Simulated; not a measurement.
```xyz
19

Ti   -0.1446    0.0723   -2.2286
N     0.0070   -0.0927   -0.3964
C     0.0466   -1.3109    0.3994
C     1.4238   -1.6049    0.9888
C     0.0262    1.1933    0.2965
C    -1.3145    1.5620    0.9241
H    -0.2636   -2.1478   -0.2489
H    -0.7085   -1.2496    1.2079
H     2.1728   -1.7141    0.1889
H     1.7609   -0.8032    1.6644
H     1.3987   -2.5402    1.5696
H     0.8345    1.1946    1.0532
H     0.3179    1.9730   -0.4340
H    -2.0925    1.6152    0.1472
H    -1.6261    0.8229    1.6785
H    -1.2508    2.5422    1.4218
F     1.2400    0.9916   -2.8171
F    -1.5850    1.0462   -2.5300
F    -0.2429   -1.5499   -2.8852
```

Geometry: r2SCAN-D4/def2-SVP.

Computed with RKS PBE0-D4/def2-TZVP.

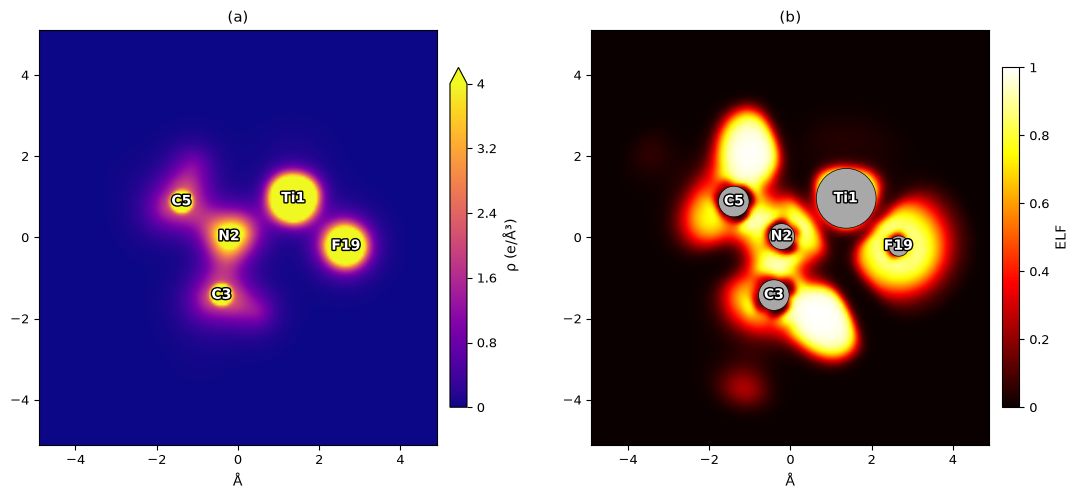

C4H10F3NTi. (a) total electron density; (b) electron localisation function on the plane of atoms Ti1, N2 and C5. Grey discs cover the atomic cores in the ELF map.

Question: What does the map show?

Answer:
- The plane passes through Ti, N, C and F nuclei.
- C–N (1.46 Å): ρ at the midpoint is about 1.9 e/Å³; the ELF peaks at about 0.90 between the atoms (localised, covalent bonding).
- Ti–F (1.75 Å): the density is about 1.1 e/Å³ at the midpoint; the ELF peaks at about 0.85 in the valence shell of F, 0.5 Å from its nucleus, and drops to about 0.25 between the two atoms.
- Ti–N (1.85 Å): the density is about 1.1 e/Å³ at the midpoint; the ELF peaks at about 0.85 in the valence shell of N, 0.6 Å from its nucleus, and is about 0.40 at the midpoint.
- C–Ti (2.77 Å): ρ at the midpoint is about 0.47 e/Å³; the ELF is about 0.45 at the midpoint.

Cost: the PBE0-D4/def2-TZVP single point behind this (19 atoms in its input) needed 14 s of wall time on 4 threads of Arm Neoverse V2. Launch command: `dft run in.yaml --threads 4 --pin off --events-out ev --progress --plain --max-ram 4787MiB`. The host was shared, and the program was a development build.
